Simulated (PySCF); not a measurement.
Diborane 1,2-di Me (C$_{2}$H$_{10}$B$_{2}$).

PySCF calculation, CAM-B3LYP/6-31+G*, gas phase; geometry: GFN2-xTB. No frequency check shows the geometry to be a minimum.

Cartesian coordinates (Å):

```
B1       0.9137    0.7471   -0.0010
C2       1.7983   -0.5847   -0.0000
H3       1.4800    1.7792   -0.0029
H4       0.0008    0.7425    0.9546
B5      -0.9137    0.7471    0.0010
C6      -1.7983   -0.5848    0.0000
H7      -1.4800    1.7792    0.0029
H8      -0.0008    0.7425   -0.9546
H9       2.4503   -0.6255   -0.8735
H10      1.2072   -1.4977    0.0170
H11      2.4522   -0.6256    0.8679
H12     -2.4523   -0.6254   -0.8679
H13     -2.4502   -0.6255    0.8735
H14     -1.2072   -1.4978   -0.0170
```

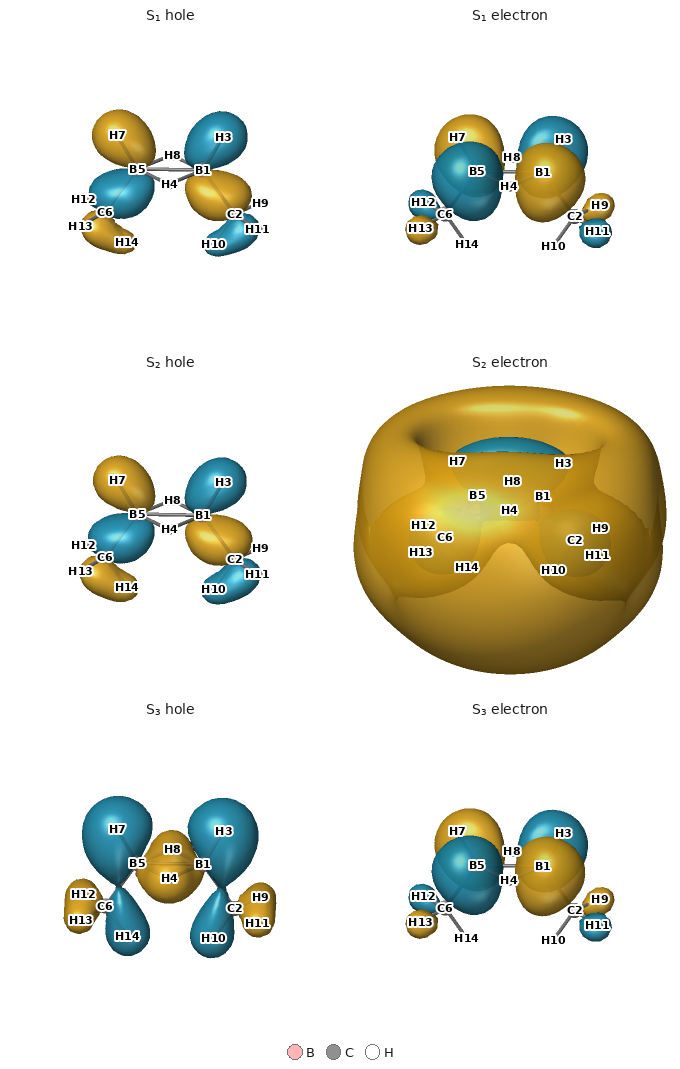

Leading natural transition orbitals (TDA singlet states).

> Describe these excited states.

By state:
- S₁: 7.07 eV (175 nm), f = 0.001 (very weak); the leading pair carries 99 %; hole on B1 and B5 (16 % each), C2 and C6 (16 % each) and H3 and H7 (12 % each), electron on B1 and B5 (30 % each) and H4 and H8 (7 % each); their centroids lie 0.2 Å apart.
- S₂: 7.95 eV (156 nm), f = 0.045, diffuse (Rydberg-like) orbital; the leading pair carries 96 %; hole on C2 and C6 (17 % each), B1 and B5 (16 % each) and H3 and H7 (11 % each), electron on B1 and B5 (19 % each), C2 and C6 (13 % each) and H4 and H8 (6 % each) (atom shares of so diffuse an orbital are rough); their centroids lie 0.6 Å apart.
- S₃: 8.09 eV (153 nm), f = 0.000 (dark); the leading pair carries 99 %; hole on B1 and B5 (18 % each), H3 and H7 (15 % each) and C2 and C6 (7 % each), electron on B1 and B5 (30 % each) and H4 and H8 (7 % each); their centroids lie 0.0 Å apart; S₄ lies within 0.1 eV of it.

Run time: the PySCF run behind this (14 atoms in its input) took 2.2 min (wall time) on one thread of AMD EPYC 7R43 (Zen 3). The host was shared, so the time is rough.
